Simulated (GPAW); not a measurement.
## 2H-WSeTe monolayer: dipole along the normal against field, fitted and tested on a withheld row

System: 2H-WSeTe monolayer, 1 Te, 1 W and 1 Se in the cell. Cell as run: a = 3.433, b = 3.433, c = 21.495 Å, angles 90.0, 90.0, 120.0°, 3 atoms. From the study “Screening of a field by 2H-WSeTe monolayer”.

Method: GPAW, PAW setups; layer in a repeated cell with vacuum, relaxation of atoms and in-plane cell; induced dipole against applied field (GPAW 26.7.0). Settings shared by all rows: cutoff 400 eV. The levels nearest the Fermi level on the mesh lie 1.36 eV apart, so the slab is gapped there: the smearing puts the Fermi level inside the gap, and from either face the ionisation energy is the work function plus 0.68 eV. Both are Kohn-Sham levels on the mesh, and semilocal gaps are too small, so the affinity tends to come out too large and the ionisation energy too small. The relaxation of atoms and cell ran in a fully periodic cell without the dipole layer, so the atoms of this polar layer felt a small spurious field. The layer's cell and atoms come from the relaxation; spin-orbit coupling and temperature are left out.

Results; the value marked ? is withheld:

```csv
field (V/Å),dipole along the normal (e·Å)
-0.2,-0.1052
-0.1,-0.0718
-0.05,-0.0551
0,-0.0386
0.05,-0.0216
0.1,-0.0049
0.2,0.0286
0.3,?
```

Q: Choose a law, fit it, and give the withheld dipole along the normal (field = 0.3 V/Å).

**Law.** In a weak field the induced dipole is proportional to the field, so the points should lie on a straight line whose intercept is the permanent dipole. In symbols, p = c0 + c1 F, with dipole along the normal in e·Å.

**Fit.** Least squares on 7 rows: the means are -3.9651e-18 for F and -0.0383714 for the value; the sums about the means are Sxx = 0.105 and Sxy = 0.035125. So c1 = Sxy/Sxx = 0.334524 and c0 = -0.0383714 − c1 × (-3.9651e-18) = -0.038371.

```csv
field (V/Å),computed,fit,computed − fit
-0.2,-0.1052,-0.10528,0.00008
-0.1,-0.0718,-0.07182,0.00002
-0.05,-0.0551,-0.05510,0.00000
0,-0.0386,-0.03837,-0.00023
0.05,-0.0216,-0.02164,0.00004
0.1,-0.0049,-0.00492,0.00002
0.2,0.0286,0.02853,0.00007
```

The slope, 0.335 e Å²/V, is the response of the cell; times 14.40 eV Å it is a polarisability volume α of 4.82 Å³. Over the cell's area of 10.2 Å², 4πα/A = 5.93 Å, which in a slab model is d (1 − 1/ε).

**Prediction.** At field = 0.3 V/Å the law predicts 0.06199 e·Å. The computed value is 0.0621 e·Å, 0.00011 above the prediction (0.2 % of it). The row lies beyond the fitted rows, so this is an extrapolation. The miss is about equal to the rms residual of the fit, 0.00010.

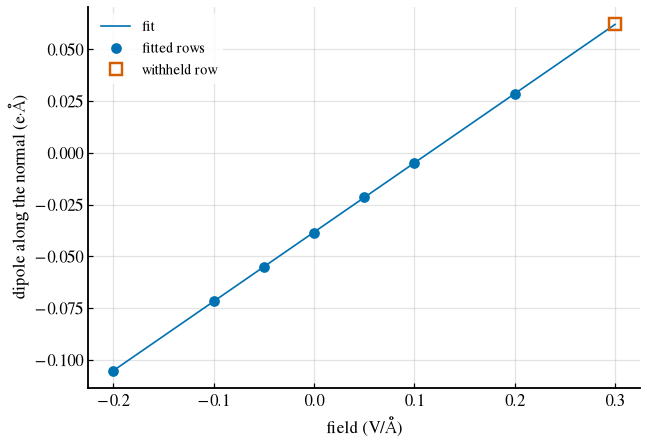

The rows, the fitted law and the withheld row.

Measured cost of this study's runs, whether or not they are used above (GPAW, whole script, PBE, TeWSe, 3 atoms, k-mesh 9×9, cutoff 400 eV): 8 runs, 35 s to 2.1 min each, on 1 thread of Arm Neoverse N1, shared host.

[Logs are printed without paths, hosts, clocks, repeated set-up lines and the standing remarks that a program may print on its own settings, such as how far it seeks lower states.]

[Hosts, paths, dates, database ids (printed as entryN), source tags and the programs' standing remarks are cut or masked in the printed files.]
